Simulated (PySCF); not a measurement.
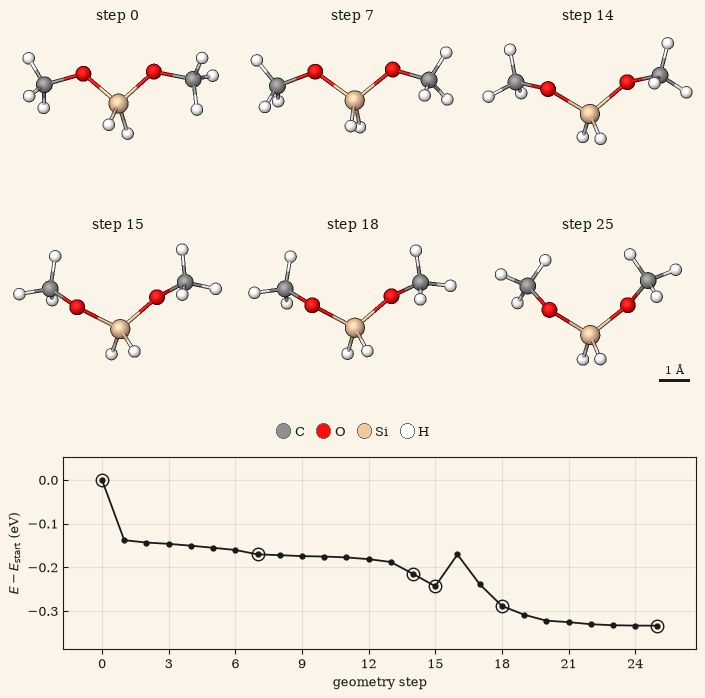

Frames of a relaxation of C₂H₈O₂Si, marked on the history of the run. The picture is a ball-and-stick view, seen at a tilt.

The start comes from GFN2-xTB.

Theory: PBE0-D3(BJ)/def2-SVP geometry optimisation, gas phase (PySCF). 

> Describe the path.

The largest moves after the best rigid fit, 1.60 Å, are those of H atoms. By element the largest moves are H 1.60 Å, O 1.23 Å, Si 0.76 Å, C 0.58 Å. Some distances before and after: O–Si 1.610 → 1.658 Å, H–Si 1.468 → 1.488 Å, C–H 1.091 → 1.106 Å, C–O 1.390 → 1.401 Å. Among the angles between lasting bonds that change: O–Si–O 99.1° → 112.5°, O–Si–H 112.9° → 104.7°, O–Si–H 112.4° → 104.8°. Among other motions, groups turn about O–Si by about 115°, O–Si by about 115°, C–O by about 110°. After 25 geometry steps the energy has fallen by 0.333 eV. From step 0 to 7: H atoms move most (0.85 Å), energy −0.170 eV. From step 7 to 14: an O atom moves most (0.81 Å), energy −0.045 eV. From step 14 to 15: H atoms move most (0.53 Å), energy −0.028 eV. From step 15 to 18: an H atom moves most (0.20 Å), energy −0.045 eV. From step 18 to 25: H atoms move most (0.74 Å), energy −0.045 eV.

```tsv
step	E − E(0), eV
0	0.0000
1	-0.1376
2	-0.1430
3	-0.1460
4	-0.1502
5	-0.1550
6	-0.1600
7	-0.1700
8	-0.1719
9	-0.1741
10	-0.1750
11	-0.1770
12	-0.1810
13	-0.1875
14	-0.2147
15	-0.2429
16	-0.1703
17	-0.2382
18	-0.2880
19	-0.3081
20	-0.3218
21	-0.3251
22	-0.3299
23	-0.3322
24	-0.3330
25	-0.3332
```

Timing: the PBE0-D3(BJ)/def2-SVP geometry optimisation behind this (13 atoms in its input) needed 2.7 min of wall time on one thread of Intel Xeon Platinum 8259CL, with a peak memory of 0.45 GiB. The host was shared, so the time is rough.
